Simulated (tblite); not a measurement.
Molecular dynamics of Si2PNH8O (part 1 of 2)

- system: Si2PNH8O, SMILES N[SiH2]O[SiH2]P
- method: GFN2-xTB Langevin dynamics, gas phase (tblite 0.8.0)

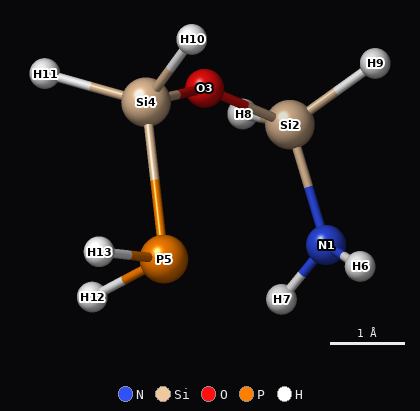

*The structure as given in the input (ball-and-stick view, seen at a tilt; atoms are numbered from 1 in the order of the input).*

Bond lengths as drawn: H–N 1.01 Å, H–P 1.38 Å, H–Si 1.46 Å, N–Si 1.72 Å, O–Si 1.61 to 1.64 Å and P–Si 2.25 Å.

### Input
```
{"job": {"kind": "md", "xc": "GFN2-xTB", "basis": "xTB", "temperature": 300, "steps": 2000, "every": 50}, "charge": 0, "multiplicity": 1}
N     -1.938332    -1.019873    -0.175061
Si    -1.465753    -0.001739     1.124120
O      0.055605     0.605360     1.020519
Si     1.348955     0.984241     0.139260
P      1.281649    -0.216681    -1.758287
H     -2.017825    -0.629650    -1.101288
H     -1.568133    -1.954806    -0.236543
H     -1.421961    -0.810224     2.333507
H     -2.342305     1.161290     1.104288
H      1.263446     2.398365    -0.227695
H      2.489348     0.689312     1.006540
H      1.778996    -1.382239    -1.199721
H      2.531921     0.177131    -2.197510
```

The first line tells a small driver script what to run in tblite; the rest is the geometry in Å.

Run as:
```bash
OMP_NUM_THREADS=1 python <driver script> task.json out
```

### Output
```
t/fs     T/K      E/eV
    0.0   250.0   -467.12269
   25.0   226.4   -466.80493
   50.0   142.9   -466.67925
   75.0   266.5   -466.68673
  100.0   374.7   -466.80609
  125.0   322.3   -466.72152
  150.0   487.5   -466.63860
  175.0   667.6   -466.77769
  200.0   558.8   -466.58373
  225.0   663.4   -466.67877
  250.0   477.1   -466.29860
  275.0   512.9   -466.42180
  300.0   509.6   -466.59990
  325.0   372.0   -466.32722
  350.0   479.7   -466.62062
  375.0   347.0   -466.21836
  400.0   342.7   -466.17985
  425.0   460.2   -466.56496
  450.0   435.9   -466.47302
  475.0   448.4   -466.66025
  500.0   260.4   -466.34274
  525.0   291.9   -466.37515
  550.0   582.8   -466.68697
  575.0   361.7   -466.51390
  600.0   397.9   -466.51916
  625.0   355.0   -466.61426
  650.0   309.5   -466.73271
  675.0   258.4   -466.81966
  700.0   331.8   -466.79325
  725.0   268.3   -466.70184
  750.0   362.2   -466.75531
  775.0   355.5   -466.63010
  800.0   251.0   -466.63544
  825.0   371.9   -466.81803
  850.0   289.8   -466.60539
  875.0   344.9   -466.57220
  900.0   346.0   -466.52977
  925.0   355.3   -466.48079
  950.0   349.3   -466.58835
  975.0   338.1   -466.34485
 1000.0   375.8   -466.57130
```

### Trajectory as extended XYZ (Å, eV, eV/Å), 35 of the 41 frames kept, from step=0 to step=40
```
13
Properties=species:S:1:pos:R:3:forces:R:3 step=0 time_fs=0.0 energy=-467.12269 temperature=250.0
N    -1.9383   -1.0199   -0.1751    0.0017   0.0003  -0.0038
Si   -1.4658   -0.0017    1.1241   -0.0007   0.0013   0.0004
O     0.0556    0.6054    1.0205    0.0004  -0.0022  -0.0007
Si    1.3490    0.9842    0.1393    0.0006  -0.0012  -0.0058
P     1.2816   -0.2167   -1.7583   -0.0051   0.0074   0.0001
H    -2.0178   -0.6296   -1.1013   -0.0013   0.0002   0.0047
H    -1.5681   -1.9548   -0.2365    0.0015   0.0031   0.0022
H    -1.4220   -0.8102    2.3335   -0.0028  -0.0016   0.0009
H    -2.3423    1.1613    1.1043    0.0009  -0.0036  -0.0014
H     1.2634    2.3984   -0.2277    0.0027   0.0028  -0.0012
H     2.4893    0.6893    1.0065   -0.0018  -0.0007   0.0013
H     1.7790   -1.3822   -1.1997    0.0045  -0.0039   0.0011
H     2.5319    0.1771   -2.1975   -0.0006  -0.0021   0.0022
13
Properties=species:S:1:pos:R:3:forces:R:3 step=1 time_fs=25.0 energy=-466.80493 temperature=226.4
N    -1.8907   -1.0273   -0.2178    0.0915  -0.9517  -1.2381
Si   -1.4190   -0.0372    1.1029   -0.6765   0.7018  -0.4329
O     0.0491    0.6848    1.0725    0.5445  -0.1014  -0.4583
Si    1.3416    0.9978    0.1442    0.6213  -0.2567   0.5762
P     1.2203   -0.2252   -1.7495    0.4960  -0.9438   0.8615
H    -1.6834   -0.9314   -1.2194    0.1160   0.8533   0.7342
H    -2.0516   -2.0303   -0.1930   -0.0120   0.2639   0.8248
H    -1.4266   -0.8594    2.2947    0.0099  -0.0234   0.1070
H    -2.2606    1.2076    1.0112    0.2066  -0.6286   0.1637
H     1.4952    2.4344   -0.0512   -0.2799   0.1045  -0.1643
H     2.5708    0.6239    0.9388   -0.5874  -0.0224  -0.2342
H     1.9960   -1.2944   -1.1297   -0.8079   0.6234  -0.4774
H     2.3941    0.2402   -2.2670    0.2780   0.3811  -0.2623
13
Properties=species:S:1:pos:R:3:forces:R:3 step=2 time_fs=50.0 energy=-466.67925 temperature=142.9
N    -1.8198   -1.0306   -0.2630    0.3520  -0.8748  -0.6082
Si   -1.4237   -0.0097    1.0904   -0.3649  -2.5642   0.4304
O     0.0182    0.6755    1.0008    0.6218   0.5725  -0.1192
Si    1.3770    0.9895    0.1942   -0.6701   0.2779  -1.0826
P     1.1794   -0.2114   -1.7212    0.7375   0.0078  -0.4375
H    -1.1840   -1.0812   -1.0482    0.2454   1.0615  -0.2579
H    -1.9738   -2.0436   -0.2318   -0.5459   0.6059   0.9994
H    -1.2589   -1.0208    2.2034   -0.0872   0.6127  -0.2185
H    -2.3622    1.0213    1.3429   -0.5230   0.6342  -0.0514
H     1.2879    2.4036   -0.3047    0.1737  -0.5501   0.3612
H     2.3543    0.5507    1.1298    0.7162  -0.0280   0.4045
H     1.8204   -1.4158   -1.4371   -0.2042   0.1270   0.3143
H     2.3559    0.2020   -2.3774   -0.4514   0.1176   0.2657
13
Properties=species:S:1:pos:R:3:forces:R:3 step=4 time_fs=100.0 energy=-466.80609 temperature=374.7
N    -1.6875   -1.1623   -0.1249   -0.8080  -0.0581  -1.7104
Si   -1.4723   -0.0272    1.1347   -0.0467  -0.6774   1.1212
O    -0.0041    0.5839    0.9549    1.1350   0.8335  -0.6574
Si    1.3541    1.0248    0.1365   -0.3414  -1.7937   1.0967
P     1.2424   -0.1284   -1.7690   -0.7643   0.0364  -0.7743
H    -1.5559   -0.7641   -1.0801   -0.0884  -0.5382   0.9325
H    -2.5199   -1.7691   -0.1602    0.6949   0.5554   0.1559
H    -1.2607   -0.9424    2.2916   -0.3090   0.3822  -0.1821
H    -2.3269    1.1447    1.3415   -0.0720  -0.1197  -0.1037
H     1.3090    2.4464    0.0349    0.0608   0.6056  -0.2217
H     2.3569    0.4171    1.0436    0.0074   0.4057  -0.1741
H     1.0189   -1.4463   -1.3250    0.5397   0.5619   0.0495
H     2.5446   -0.2329   -2.2359   -0.0082  -0.1937   0.4682
13
Properties=species:S:1:pos:R:3:forces:R:3 step=5 time_fs=125.0 energy=-466.72152 temperature=322.3
N    -1.6731   -1.1985   -0.0900   -0.2556  -0.4853   1.4559
Si   -1.4656   -0.0676    1.1727   -0.5549   0.1270   0.4938
O    -0.0537    0.7215    1.0231    0.8177  -0.2597  -0.1889
Si    1.3100    0.9864    0.1736   -1.0412   0.9098  -1.9041
P     1.2978   -0.1229   -1.8886   -0.3041  -0.0762   1.4632
H    -1.3532   -0.9709   -0.9829    0.2792   0.2016  -1.4554
H    -2.4779   -1.8017   -0.0672    0.1012   0.0556  -0.2342
H    -1.5854   -0.8097    2.4478    0.2956   0.1517  -0.3009
H    -2.4037    1.0492    1.1315   -0.1086   0.1425   0.0409
H     1.1073    2.3157   -0.5316    0.1002  -0.2931   0.7109
H     2.4830    1.0410    1.0004    0.1923  -0.3093   0.3875
H     0.9819   -1.3379   -1.2228    0.6016   0.2429  -0.5198
H     2.6856   -0.2097   -1.9011   -0.1235  -0.4075   0.0511
13
Properties=species:S:1:pos:R:3:forces:R:3 step=6 time_fs=150.0 energy=-466.63860 temperature=487.5
N    -1.6673   -1.2276   -0.1362    0.7765   2.2570   0.9214
Si   -1.4844   -0.0574    1.1921   -0.9427   0.8675  -1.4347
O    -0.0439    0.6960    1.0256   -0.6674  -0.0102  -0.3333
Si    1.1995    1.0244    0.0619    0.6945  -0.0598   1.1435
P     1.3603   -0.1205   -1.8152   -0.2701   0.5028  -1.1877
H    -0.7872   -1.3008   -0.6476   -0.5635  -0.4435   0.0676
H    -2.0250   -2.0700    0.2237   -0.2249  -1.2132  -0.1598
H    -1.2982   -0.6314    2.4747   -0.0500  -0.4200   0.8581
H    -2.5653    1.0815    1.1432    0.9158  -1.1040  -0.0741
H     1.2250    2.4835   -0.0786    0.0519  -0.2252  -0.1329
H     2.1989    0.3647    0.9418    0.2084   0.4695  -0.1258
H     1.4456   -1.3560   -1.2457    0.3573  -0.3786   0.2763
H     2.7309    0.1002   -1.9664   -0.2857  -0.2422   0.1815
13
Properties=species:S:1:pos:R:3:forces:R:3 step=7 time_fs=175.0 energy=-466.77769 temperature=667.6
N    -1.6541   -1.2380   -0.0408   -0.2772  -1.1101  -0.6360
Si   -1.5294   -0.0689    1.1584   -0.2222   0.5187   1.1424
O    -0.1095    0.7418    0.9071   -1.2299  -0.3884   0.6199
Si    1.2147    1.0679    0.0988    1.2256   0.0157  -0.2907
P     1.4145   -0.1871   -1.7738    0.0981   1.0781  -0.5453
H    -0.8845   -1.4612   -0.6445    0.0484  -0.1916  -0.0993
H    -2.3256   -1.9913    0.0531    0.3633   0.1981  -0.2063
H    -1.6018   -0.7471    2.5782    0.2735   0.8542  -1.0763
H    -2.6191    0.8535    0.7568    0.3113   0.0704   0.5206
H     1.2694    2.5066   -0.2554   -0.0782  -0.3802   0.1901
H     2.3135    0.5548    0.9813   -0.3226   0.4260  -0.1591
H     2.1900   -1.0904   -1.1150    0.5049  -0.3496   0.0565
H     2.5114    0.5998   -2.2984   -0.6950  -0.7412   0.4836
13
Properties=species:S:1:pos:R:3:forces:R:3 step=8 time_fs=200.0 energy=-466.58373 temperature=558.8
N    -1.6319   -1.4259    0.0143    0.1011   1.2437  -1.3511
Si   -1.6299   -0.0194    1.0834    1.0979  -0.0582  -0.4884
O    -0.1299    0.6785    0.8574   -0.4549  -0.4109   0.1196
Si    1.2694    1.0864    0.1862   -1.4035   0.3159  -2.1284
P     1.4710   -0.2042   -1.7427    0.2573  -0.4556   0.7435
H    -1.0643   -1.2664   -0.8597   -0.1005  -0.1091   1.2981
H    -2.5104   -1.6771   -0.4317   -0.1960  -0.1499   0.6701
H    -1.5468   -0.4216    2.4685   -0.0565  -0.3911   0.2120
H    -2.4906    1.1719    1.0430   -0.1051  -0.2290  -0.3788
H     1.0302    2.4728   -0.3500    0.0128  -0.4317  -0.0172
H     2.2305    1.3023    1.1647    1.2768  -0.2345   1.2536
H     2.7292   -0.9042   -1.6833   -0.7032   0.6804   0.1952
H     1.9581    0.8092   -2.5226    0.2736   0.2300  -0.1283
13
Properties=species:S:1:pos:R:3:forces:R:3 step=9 time_fs=225.0 energy=-466.67877 temperature=663.4
N    -1.7114   -1.3091   -0.0417   -1.0956  -0.8504  -0.2527
Si   -1.6458    0.0276    0.9948   -0.8224   0.0529  -0.7576
O    -0.1218    0.5368    0.8866    0.9216   0.8000  -0.0643
Si    1.2597    1.0703    0.2026   -0.3801  -0.8677   0.3693
P     1.5385   -0.1884   -1.6550   -0.0136  -0.1964   0.2189
H    -0.9788   -1.5927   -0.6045    2.3002  -0.0472  -0.8847
H    -2.4329   -1.8698   -0.4491   -1.0439   0.3093   0.5579
H    -1.7616   -0.5716    2.2912   -0.1121   0.2307   0.7161
H    -2.6039    1.0280    0.4370    0.3880  -0.0618   0.4989
H     1.1157    2.4353   -0.2947    0.0412   0.1658   0.3394
H     2.2743    0.6853    1.2600   -0.4870   0.4219  -0.6576
H     2.9032   -0.1045   -1.4888    0.1447  -0.0010  -0.3328
H     1.4688    0.7867   -2.6455    0.1590   0.0441   0.2490
13
Properties=species:S:1:pos:R:3:forces:R:3 step=11 time_fs=275.0 energy=-466.42180 temperature=512.9
N    -1.6700   -1.3415   -0.0434    0.1349  -1.3317  -0.6121
Si   -1.6819    0.1125    0.8070   -2.3150   0.9593   0.8851
O    -0.1822    0.6464    0.9675    0.2359   0.0914  -0.1168
Si    1.2807    0.9342    0.3055   -1.6688   1.0671  -1.8540
P     1.6463   -0.1899   -1.6408    0.3648   0.6932  -0.5170
H    -0.7871   -1.7969    0.1950   -0.6619  -0.5540  -0.4655
H    -2.5040   -1.9515   -0.0224    1.1638   0.4983  -0.0179
H    -2.2769   -0.2015    2.1210    0.4843   0.3032   0.3239
H    -2.7454    1.0102    0.2367    0.8384  -0.1270  -0.1205
H     1.0717    2.3275   -0.2618    0.3908  -0.4595   0.6870
H     2.0226    0.5126    1.4098    1.1782  -0.2298   0.9622
H     2.1847    0.9617   -2.2898    0.2200  -0.6630   0.4657
H     0.4899    0.1488   -2.3230   -0.3653  -0.2476   0.3799
13
Properties=species:S:1:pos:R:3:forces:R:3 step=12 time_fs=300.0 energy=-466.59990 temperature=509.6
N    -1.5104   -1.4316   -0.0258   -1.9095   2.9190   0.5623
Si   -1.7575    0.1557    0.7434    1.4969  -0.9577  -0.9648
O    -0.1949    0.7328    0.9726   -0.6514  -0.4537  -0.0779
Si    1.2491    0.9424    0.3110    0.9814   0.8069  -0.1448
P     1.6239   -0.2544   -1.5729   -0.1712   0.5885  -0.3195
H    -0.6764   -1.8992    0.1517    0.9235  -1.1118  -0.0887
H    -2.2529   -1.8033   -0.5946    0.5755  -0.4585   0.1405
H    -2.0557    0.0229    2.1838   -0.3591   0.2230  -0.4413
H    -2.2896    1.0412   -0.3666   -0.0411  -0.4519   0.9127
H     1.3653    2.3963    0.0965   -0.2606  -0.0014  -0.2188
H     2.4068    0.7686    1.2253   -0.4520  -0.4600   0.0243
H     2.2515    0.7567   -2.3561   -0.1432  -0.4245   0.6150
H     0.3965    0.1286   -2.1023    0.0108  -0.2179   0.0010
13
Properties=species:S:1:pos:R:3:forces:R:3 step=13 time_fs=325.0 energy=-466.32722 temperature=372.0
N    -1.4528   -1.5035    0.1066    0.9024   0.8893   0.9141
Si   -1.6675    0.1595    0.5777   -1.1550  -0.8753   1.5590
O    -0.2262    0.8101    0.9163   -0.6229   0.2015   0.0498
Si    1.2463    1.0408    0.3282    0.6427  -2.1997   0.3834
P     1.5478   -0.3331   -1.4783    0.1778  -0.6859   1.5874
H    -0.5238   -1.9145    0.4585   -1.9989   0.4576  -1.5593
H    -1.8678   -1.6521   -0.8113    0.9648  -0.8096   0.4868
H    -2.6007    0.2873    1.8128    1.0481  -0.2567  -0.5413
H    -2.4051    1.0072   -0.2955   -0.0860   0.4060  -0.9970
H     1.4057    2.4389    0.3315    0.2483   1.1149  -0.1893
H     1.9610    0.2367    1.3955    0.0912   0.5974  -0.5475
H     2.3707    0.4164   -2.2213    0.4027   0.6938  -0.6222
H     0.4156   -0.0865   -2.1605   -0.6151   0.4665  -0.5237
13
Properties=species:S:1:pos:R:3:forces:R:3 step=14 time_fs=350.0 energy=-466.62062 temperature=479.7
N    -1.4092   -1.5176    0.1282   -1.5716   1.2646  -1.0082
Si   -1.6525    0.1355    0.4547   -0.3142   0.7308  -0.5413
O    -0.2768    0.9846    0.8232    0.7271  -0.2763  -0.1928
Si    1.3101    1.0034    0.3835   -1.0319   1.1211  -0.7540
P     1.4435   -0.3568   -1.3652   -0.7035   0.0886  -0.9020
H    -0.7698   -1.8528    0.7559    1.7611  -1.6878   1.1912
H    -1.5219   -1.9798   -0.7444    0.2685  -0.2533  -0.2293
H    -2.2319    0.0693    1.7850   -0.2500   0.3496   0.0709
H    -2.2839    0.7283   -0.7844    0.3179  -0.2007   0.8453
H     1.4957    2.4229   -0.1463    0.0049  -0.7510   0.6310
H     2.2818    0.4436    1.3003   -0.0643   0.1089   0.4403
H     2.4990    0.3123   -1.9325    0.2054   0.0286  -0.1132
H     0.4917    0.3760   -2.1664    0.6507  -0.5231   0.5620
13
Properties=species:S:1:pos:R:3:forces:R:3 step=15 time_fs=375.0 energy=-466.21836 temperature=347.0
N    -1.3675   -1.6059    0.1235    1.5512  -0.0713  -0.4903
Si   -1.5830    0.1570    0.4257    0.2777  -2.5428  -1.9524
O    -0.2657    0.9976    0.7324    1.4314   0.6979   0.6352
Si    1.3167    1.0312    0.4219    0.2598   0.5087  -0.1917
P     1.3186   -0.3768   -1.3231    0.8706  -0.4981  -0.1630
H    -0.6618   -2.2559    0.6168   -1.5100   1.6515  -0.5967
H    -1.1123   -1.7161   -0.8981   -0.5082   0.0070   1.4256
H    -2.2959    0.6957    1.4736   -1.3589   0.2832   1.5781
H    -1.9518    0.5974   -0.9140   -0.3172   0.0521  -0.1373
H     1.6788    2.4179    0.1261   -0.1753   0.1470  -0.2696
H     2.0810    0.8572    1.6751   -0.2231  -0.5578  -0.2499
H     2.6406   -0.1591   -1.8512   -0.9718   0.2343   0.0938
H     0.5303    0.3642   -2.2391    0.6738   0.0882   0.3181
13
Properties=species:S:1:pos:R:3:forces:R:3 step=16 time_fs=400.0 energy=-466.17985 temperature=342.7
N    -1.2461   -1.4768    0.1517   -0.7893  -0.2146  -0.3420
Si   -1.6131    0.1295    0.3585   -0.6793   2.1774   1.1996
O    -0.2136    1.0026    0.8037   -1.7292  -0.2771  -0.1009
Si    1.3509    1.0353    0.4252   -0.3638  -0.5567   0.0838
P     1.2527   -0.3850   -1.3465   -0.1292   0.1638   0.6280
H    -0.7557   -1.9674    0.8219    1.0674  -0.9583   1.5892
H    -1.1883   -1.9498   -0.6936    0.0148  -0.6242  -1.6434
H    -2.5854    0.1145    1.5202    0.7973   0.2974  -0.3054
H    -2.3836    0.7098   -0.7666    0.6405  -0.1041   0.1146
H     1.5495    2.5266    0.1711    0.2375  -1.0574   0.2543
H     1.9808    0.0968    1.4150    0.1032   0.8255  -0.1014
H     2.6054   -0.4907   -1.4708    0.4927   0.3300  -0.5250
H     1.0219    0.7845   -2.0165    0.3373  -0.0018  -0.8513
13
Properties=species:S:1:pos:R:3:forces:R:3 step=18 time_fs=450.0 energy=-466.47302 temperature=435.9
N    -1.3224   -1.4670    0.1793    0.1202  -2.1601  -1.9064
Si   -1.5562    0.1909    0.5760   -1.9294  -0.3851  -0.2493
O    -0.2436    1.0212    0.9637    1.5045   0.0223  -0.5214
Si    1.3087    0.8460    0.3861   -0.3933   0.2139   0.5071
P     1.2846   -0.2884   -1.5890    1.0159   0.7472   0.0943
H    -0.5399   -2.1838    0.2493   -1.0928   1.8173   0.3241
H    -1.8708   -1.8205   -0.6645    0.7753   0.8195   1.6111
H    -2.5090    0.3957    1.6769    0.4573  -0.1822   0.3496
H    -2.3888    0.8150   -0.5020    0.7155  -0.1403  -0.0811
H     1.8017    2.2705    0.3904   -0.2048  -0.7528  -0.0188
H     1.9342   -0.0706    1.3770   -0.0070   0.3435  -0.2369
H     2.7221   -0.3272   -1.7356   -0.8797   0.0005   0.1517
H     1.2331    0.9202   -2.3060   -0.0817  -0.3438  -0.0240
13
Properties=species:S:1:pos:R:3:forces:R:3 step=19 time_fs=475.0 energy=-466.66025 temperature=448.4
N    -1.4710   -1.4464    0.2840   -0.7687   2.6043   0.9420
Si   -1.6226    0.2160    0.6671   -0.7521   0.3184   0.2154
O    -0.1849    0.9392    0.9054    0.8017  -0.2514  -0.5921
Si    1.3456    0.7484    0.3469   -0.4445   0.5931   0.7436
P     1.3491   -0.1975   -1.6749    1.1325  -0.4252   0.0400
H    -0.5844   -1.6956    0.0639    3.0094  -1.0942  -0.8272
H    -2.0912   -2.1692    0.1832   -1.7502  -1.4175  -0.1719
H    -2.1380    0.3918    2.0338   -0.1814  -0.0133  -0.2875
H    -2.2080    0.9895   -0.4607    0.0148  -0.2077   0.3480
H     1.8866    2.1438    0.6295   -0.1941  -0.9624  -0.2539
H     1.8316   -0.4135    1.1310    0.2143   0.3703  -0.0203
H     2.6683    0.1662   -2.0255   -0.2844  -0.4511   0.3844
H     0.9777    0.8058   -2.4723   -0.7974   0.9368  -0.5207
13
Properties=species:S:1:pos:R:3:forces:R:3 step=20 time_fs=500.0 energy=-466.34274 temperature=260.4
N    -1.4627   -1.4364    0.3867    0.4889  -0.7354   0.1651
Si   -1.7091    0.2318    0.7527    1.9824  -0.6248   0.3592
O    -0.1421    0.8171    0.6914   -1.6049   0.1713   0.7137
Si    1.3917    0.6478    0.3583    0.8904  -1.1909   0.4986
P     1.3642   -0.0912   -1.7453   -0.1306  -0.3574   0.1610
H    -0.5860   -1.8371   -0.1190   -2.1604   0.8258   1.6233
H    -1.9151   -1.9740    1.1413    0.9245  -0.4392  -1.1112
H    -2.3586    0.6052    2.0048    0.2648  -0.1438   0.0802
H    -2.3133    0.7985   -0.3621   -0.8700   0.8789  -1.3766
H     1.9329    1.9321    0.4807    0.4784   1.6182  -0.0577
H     2.2171   -0.0490    1.4166   -0.5573  -0.2184  -0.5653
H     2.5256    0.5190   -2.0741    0.7916   0.0166  -0.1736
H     0.7309    1.0813   -2.0456   -0.4977   0.1990  -0.3168
```

Time and hardware: the tblite run behind this (13 atoms in its input) took 34 s of wall time on one thread (processor not recorded).
